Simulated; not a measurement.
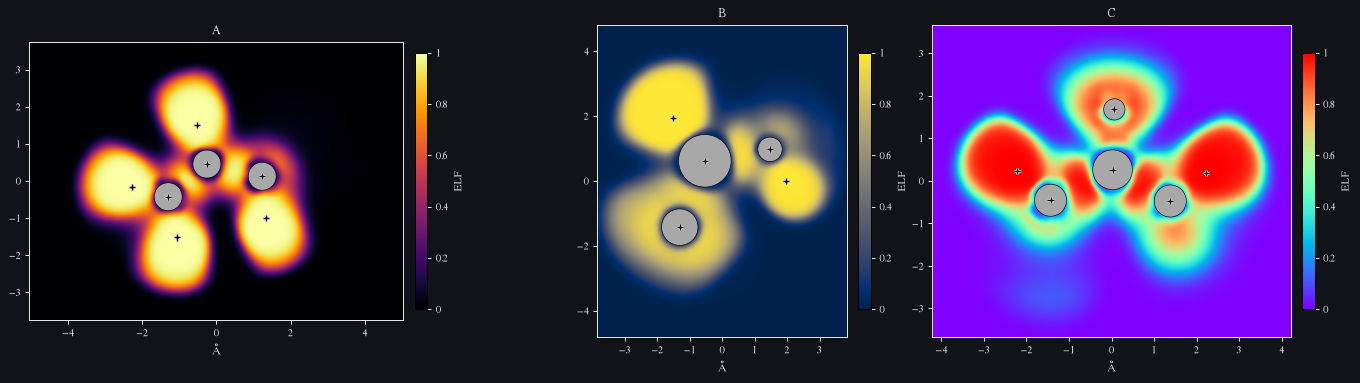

The ELF of 3 systems, each on a plane through atoms (crosses mark nuclei in the plane; grey discs cover the cores).

Method: SCF PBE0, Gaussian basis.

System 1: C₄H₇Cl (SMILES C=CC(C)Cl), the plane of atoms C2, C1 and H6. 

```yaml
atoms:
  - { symbol: C, position_ang: [0.5383, -0.6811, 1.8578] }
  - { symbol: C, position_ang: [0.0908, -0.7776, 0.5721] }
  - { symbol: C, position_ang: [-0.6491, 0.2883, -0.2330] }
  - { symbol: C, position_ang: [0.2571, 0.7067, -1.4525] }
  - { symbol: Cl, position_ang: [-2.2059, -0.3577, -0.7399] }
  - { symbol: H, position_ang: [0.9951, -1.4324, 2.3593] }
  - { symbol: H, position_ang: [0.3416, 0.2799, 2.4095] }
  - { symbol: H, position_ang: [0.3301, -1.7000, 0.0580] }
  - { symbol: H, position_ang: [-0.8091, 1.1877, 0.4392] }
  - { symbol: H, position_ang: [1.1591, 1.1083, -1.1365] }
  - { symbol: H, position_ang: [0.3550, -0.1527, -2.0969] }
  - { symbol: H, position_ang: [-0.3260, 1.4756, -2.0030] }
```

System 2: C₂H₅BClF (SMILES CB(F)CCl), the plane of atoms B2, C4 and H9. 

```xyz
10

C    -1.0263   -0.9094    0.2871
B     0.4341   -0.4589    0.0072
F     1.4286   -1.4746   -0.0297
C     0.9184    1.0824   -0.1663
Cl    0.0873    1.7386   -1.6419
H    -1.4369   -0.3492    1.1963
H    -1.1215   -1.9621    0.4058
H    -1.6655   -0.5364   -0.5904
H     1.9507    1.1707   -0.2152
H     0.5143    1.6477    0.7499
```

System 3: C₃H₉AlS, the plane of atoms S3, Al4 and C5. 

```yaml
atoms:
  - { symbol: C, position_ang: [0.4428, 1.8028, 0.1748] }
  - { symbol: C, position_ang: [0.9872, 0.9290, 1.2238] }
  - { symbol: S, position_ang: [1.7558, -0.5199, 0.4446] }
  - { symbol: Al, position_ang: [-0.0270, -1.7563, 0.1779] }
  - { symbol: C, position_ang: [-1.1757, -1.5780, -1.4984] }
  - { symbol: H, position_ang: [1.1808, 2.1812, -0.5551] }
  - { symbol: H, position_ang: [-0.0053, 2.7528, 0.6523] }
  - { symbol: H, position_ang: [-0.3770, 1.3450, -0.3963] }
  - { symbol: H, position_ang: [1.7706, 1.5117, 1.8274] }
  - { symbol: H, position_ang: [0.2105, 0.6214, 1.9720] }
  - { symbol: H, position_ang: [-0.5891, -2.7644, 1.3537] }
  - { symbol: H, position_ang: [-2.1786, -1.2137, -1.2033] }
  - { symbol: H, position_ang: [-1.2902, -2.5233, -2.0141] }
  - { symbol: H, position_ang: [-0.7178, -0.8177, -2.1305] }
```

> Which map belongs to which system?

Panel A is system 1, C₄H₇Cl: the plane holds C and H. C–C (1.36 Å): the ELF peaks at about 0.95 between the atoms; a covalent bond. Panel B is system 3, C₃H₉AlS: the plane holds S, Al, C and H. C–Al (2.04 Å): the ELF peaks at about 0.95 between the atoms: a polar covalent bond. Panel C is system 2, C₂H₅BClF: the plane holds C, B, F and H. B–F (1.42 Å): the ELF peaks at about 0.85 between the atoms: a shared but strongly polarised pair.

Timing: 3 timed runs behind this (inputs of 10 to 14 atoms) took 2.7 to 11 s of wall time each, on one thread of Arm Neoverse N1 or Arm Neoverse V2. The hosts were shared, and the program was a development build.
